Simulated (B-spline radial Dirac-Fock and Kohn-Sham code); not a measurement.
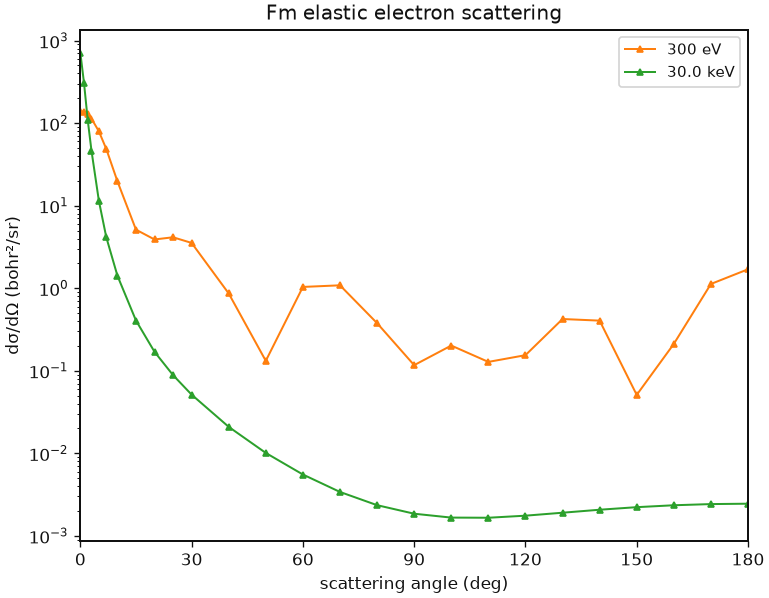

**Figure.** Differential cross section for elastic electron scattering against angle at 300 eV and 30.0 keV, computed at the marked angles. It refers to atomic Fm. Level of theory: Dirac partial waves in the static Dirac–Fock field with Furness–McCarthy exchange, no polarisation or absorption; calculated with a radial B-spline solver.

At 300 eV the cross section is 140 bohr²/sr at 0°, 0.12 at 90° and 1.7 at 180°, with minima near 50°, 90°, 110° and 150°; the integral is 15.0 bohr². At 30.0 keV the cross section is 713 bohr²/sr at 0°, 0.0019 at 90° and 0.0025 at 180°, with a minimum near 110°; the integral is 2.13 bohr².
